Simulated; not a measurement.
# C3H3NO (oxazole) at HF/cc-pVDZ-F12 (accuracy low)

What is the energy difference between two shapes of C3H3NO (oxazole) at HF/cc-pVDZ-F12 (accuracy low)? 

The calculation is run with an electronic-structure code.

2 further runs of the same task are left out: 1 for a known fault of the program, 1 set aside as unsound or not needed.

### Step 1. The molecule

The species is C3H3NO (8 atoms), meant as a singlet with charge 0. SMILES: `c1cocn1`. Geometry: relaxed at PBE0-D4/def2-TZVP.

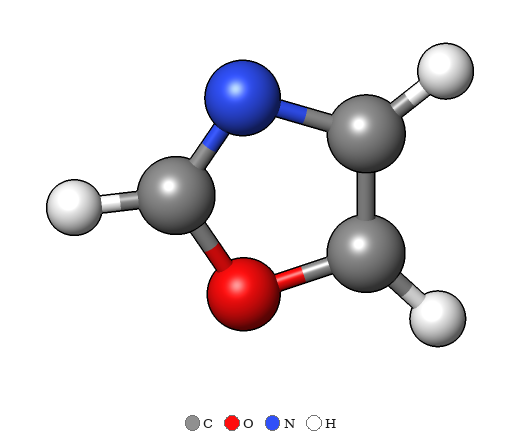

Viewed from a chosen angle; carbon grey, oxygen red, nitrogen blue, hydrogen white.

### Step 2. Energy and forces at HF/cc-pVDZ-F12 (accuracy low)

Input file job.yaml:

```yaml
basis:
  gaussian:
    orbitals: cc-pVDZ-F12.json
crystal:
  periodic: [false, false, false]
  atoms:
    - {symbol: C, position_ang: [-0.061900, 0.929600, 0.395600]}
    - {symbol: C, position_ang: [1.003400, 0.196300, 0.014100]}
    - {symbol: O, position_ang: [0.543600, -0.991000, -0.459600]}
    - {symbol: C, position_ang: [-0.792200, -0.904500, -0.335200]}
    - {symbol: "N", position_ang: [-1.214100, 0.202900, 0.162800]}
    - {symbol: H, position_ang: [-0.086300, 1.920900, 0.818200]}
    - {symbol: H, position_ang: [2.069100, 0.345200, 0.007300]}
    - {symbol: H, position_ang: [-1.369200, -1.756600, -0.659100]}
hamiltonian:
  xc: hf
  pseudopotentials: {relativity: none}
accuracy: low
output: {forces: true}
```

The basis set cc-pVDZ-F12 is read from a file made from the Basis Set Exchange's data (not shown).

Launch:

```
dft run job.yaml --threads 1 --pin off --max-ram 2610MiB --events-out events.jsonl --progress --plain --runs-dir runs
```

The log of the run:

```text
Warning: RAYON_NUM_THREADS=1 ignored (pool sized by the plan → 1); use --threads N
Functional definition: HF
  name "HF"
  exchange = exact_x
  correlation = 0
1516 factors; their error is unknown
mean field evaluation 1: about -6655.6989 eV, gradient 3.6e1 eV
mean field evaluation 2: about -6658.2006 eV, gradient 1.9e1 eV
mean field evaluation 4: about -6658.9668 eV, gradient 1.9e0 eV
mean field evaluation 8: about -6658.9746 eV, gradient 7.7e-2 eV
mean field -6658.97659047 eV, -244.7128760834 hartree, gradient 2.1e-5 eV, S^2 0.000000; 0 other end points of the search recorded, 0 dependent functions left out
the calculation of the forces begins
reference -6658.97659047 eV, -244.7128760834 hartree; 18, 18 occupied and 159, 159 virtual orbitals, 1516 factors
Total energy: -6658.97659047 eV, -244.7128760834 hartree
Atom 0 at    -0.061900     0.929600     0.395600 Å, force     0.901774    -0.080364    -0.093810 eV/Å
Atom 1 at     1.003400     0.196300     0.014100 Å, force    -0.362726     0.278497     0.144262 eV/Å
Atom 2 at     0.543600    -0.991000    -0.459600 Å, force    -0.881739     0.454683     0.248549 eV/Å
Atom 3 at    -0.792200    -0.904500    -0.335200 Å, force     0.212613     0.663569     0.269569 eV/Å
Atom 4 at    -1.214100     0.202900     0.162800 Å, force     0.349314    -1.297152    -0.574412 eV/Å
Atom 5 at    -0.086300     1.920900     0.818200 Å, force     0.036489    -0.404243    -0.174401 eV/Å
Atom 6 at     2.069100     0.345200     0.007300 Å, force    -0.456419    -0.002634     0.028778 eV/Å
Atom 7 at    -1.369200    -1.756600    -0.659100 Å, force     0.200694     0.387643     0.151464 eV/Å
Dipole moment:     0.305520    -0.057220    -0.044405 e Å
```

Wall time 3.9 s (1 thread of Arm Neoverse V2, shared host); peak memory 0.41 GiB.

### Step 3. The distorted shape at the same level

Input file job.yaml:

```yaml
basis:
  gaussian:
    orbitals: cc-pVDZ-F12.json
crystal:
  periodic: [false, false, false]
  atoms:
    - {symbol: C, position_ang: [-0.081481, 0.934445, 0.403525]}
    - {symbol: C, position_ang: [1.023604, 0.190429, 0.001176]}
    - {symbol: O, position_ang: [0.543830, -0.998615, -0.466626]}
    - {symbol: C, position_ang: [-0.809505, -0.916201, -0.348820]}
    - {symbol: "N", position_ang: [-1.237200, 0.204270, 0.161973]}
    - {symbol: H, position_ang: [-0.115617, 1.938608, 0.789468]}
    - {symbol: H, position_ang: [2.042231, 0.338532, 0.019450]}
    - {symbol: H, position_ang: [-1.380075, -1.801213, -0.699102]}
hamiltonian:
  xc: hf
  pseudopotentials: {relativity: none}
accuracy: low
output: {forces: true}
```

The basis set cc-pVDZ-F12 is read from a file made from the Basis Set Exchange's data (not shown).

Launch:

```
dft run job.yaml --threads 1 --pin off --max-ram 2610MiB --events-out events.jsonl --progress --plain --runs-dir runs
```

The log of the run, cut to the lines that bear on the results:

```text
Warning: RAYON_NUM_THREADS=1 ignored (pool sized by the plan → 1); use --threads N
Functional definition: HF
  name "HF"
[...]
1516 factors; their error is unknown
[...]
mean field -6658.75815082 eV, -244.7048485742 hartree, gradient 2.4e-5 eV, S^2 0.000000; 0 other end points of the search recorded, 0 dependent functions left out
[...]
reference -6658.75815082 eV, -244.7048485742 hartree; 18, 18 occupied and 159, 159 virtual orbitals, 1516 factors
Total energy: -6658.75815082 eV, -244.7048485742 hartree
Atom 0 at    -0.081481     0.934445     0.403525 Å, force     2.079550    -1.339970    -1.004308 eV/Å
Atom 1 at     1.023604     0.190429     0.001176 Å, force    -4.604535     0.672679     0.772984 eV/Å
Atom 2 at     0.543830    -0.998615    -0.466626 Å, force    -1.280724     0.760764     0.340576 eV/Å
Atom 3 at    -0.809505    -0.916201    -0.348820 Å, force     0.379760     0.826201     0.381951 eV/Å
Atom 4 at    -1.237200     0.204270     0.161973 Å, force     1.164164    -2.030239    -0.964779 eV/Å
Atom 5 at    -0.115617     1.938608     0.789468 Å, force     0.062447    -0.395663    -0.030822 eV/Å
Atom 6 at     2.042231     0.338532     0.019450 Å, force     1.540802     0.195836    -0.042028 eV/Å
Atom 7 at    -1.380075    -1.801213    -0.699102 Å, force     0.658537     1.310393     0.546426 eV/Å
Dipole moment:     0.301263    -0.060148    -0.052409 e Å
```

Wall time 4.2 s (1 thread of Arm Neoverse V2, shared host); peak memory 0.41 GiB.

### Step 4. Summary of results

At HF/cc-pVDZ-F12 (accuracy low):

```
                                 quantity          value
                first shape: total energy  -244.71288 Eh
               first shape: dipole moment         1.51 D
    first shape: largest force on an atom     1.461 eV/Å
            distorted shape: total energy  -244.70485 Eh
           distorted shape: dipole moment         1.50 D
distorted shape: largest force on an atom     4.717 eV/Å
   energy change with the atoms displaced       0.218 eV
```

With the atoms displaced the energy rises by 0.22 eV (21.1 kJ/mol). The first shape isn't relaxed at this level, so the change isn't measured from a minimum. The largest force (first shape) is 1.46 eV/Å: the shape isn't a stationary point for this species at this level. The accuracy setting (first shape) is loose, so the last digits carry no meaning. Mulliken charges (distorted shape) run from -0.37 on O3 to +0.23 on C4. The accuracy setting (distorted shape) is loose, so the last digits carry no meaning.
